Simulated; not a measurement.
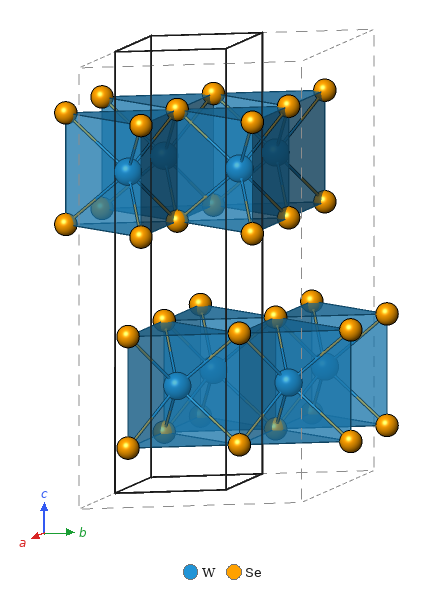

Drawn in the polyhedral manner and seen slightly off an axis. One conventional unit cell is drawn solid; the view covers 2×2×1 cells. A few atoms beyond the faces are included.

WSe₂, space group P6_3/mmc (No. 194), a = 3.33 Å, b = 3.33 Å, c = 13.08 Å, α = 90.00°, β = 90.00°, γ = 120.00°.

Computational set-up: unnamed code, DFT, r2SCAN, plane waves, PAW, wavefunction cutoff 500 eV, a 9×9×2 mesh of k-points, no spin polarisation.

**Is it conducting or gapped at this level?**

A semiconductor at this level, with a gap of 1.16 eV, indirect; the smallest direct gap is 1.49 eV.

**What is the mean of the ε∞ tensor's diagonal?**

ε∞ averages 11.9.

The starting point was a structure type filled with these elements by a generator (whether the compound takes this form wasn't checked). The cell was then strained or its atoms displaced on purpose. A calculation with the program used it as input.

Run time: the run behind this (6 atoms in its input) took 63 s on one NVIDIA H100 GPU, with 2 threads of AMD EPYC 7R13 (Zen 3). The host was shared, so the time is rough. The program was a development build.
